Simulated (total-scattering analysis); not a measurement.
# Thermal motion in the fcc solid solution Ni₀.₅₃Cu₀.₄₇

500 atoms of the fcc solid solution Ni₀.₅₃Cu₀.₄₇ were heated step by step at zero pressure. The method: classical molecular dynamics, EAM Cu-Ni potential (Onat and Durukanoglu, J. Phys.: Condens. Matter 26, 035404 (2014)). On the left stands the X-ray G(r) at four temperatures, each an average over 5.2 ps, on the right the mean square displacement along one direction.

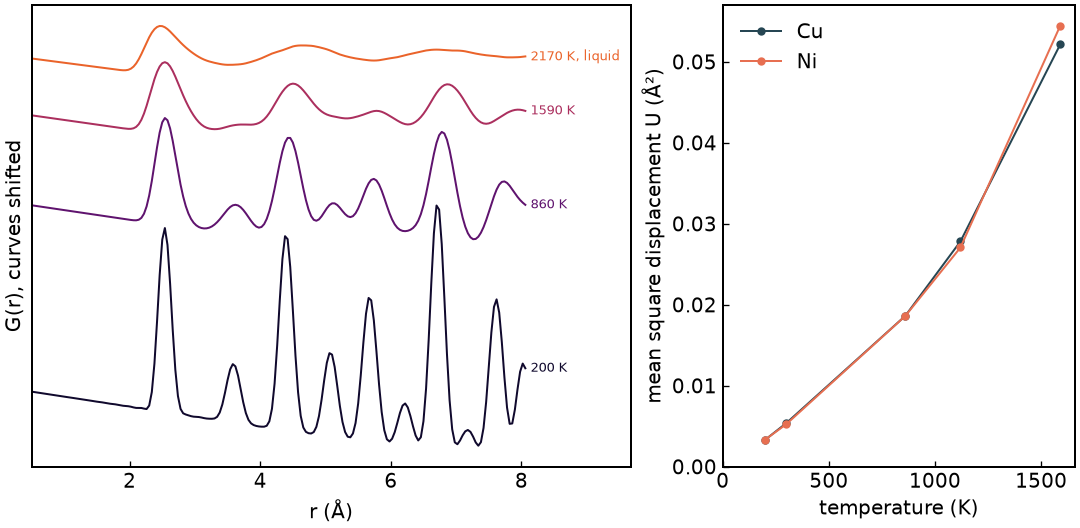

The peaks of G(r) are the distances between atoms; small ripples between them can come from the limited range of Q. Heating makes them wider and lower, since every atom swings further: U of Ni grows from 0.0033 Å² at 200 K to 0.054 Å² at 1590 K. Over that range T rises 8.0-fold and U between 15.7-fold (Cu) and 16.3-fold (Ni), far more than in proportion: at the highest temperature the vibrations are no longer harmonic at all. The motion is classical, so U goes to zero with the temperature; real atoms keep their zero-point motion. The crystal still holds at 1590 K, and the run at 2170 K is liquid. A periodic crystal has no surface where melting could begin and overheats, so these runs only say that the potential's melting point lies below 2170 K.

Values given without a source come from calculations.

Cost of the run (LAMMPS, dynamics of 29500 steps in all, Cu117Ni133, 500 atoms): 33 s of wall time on 1 thread of Arm Neoverse V1, shared host.
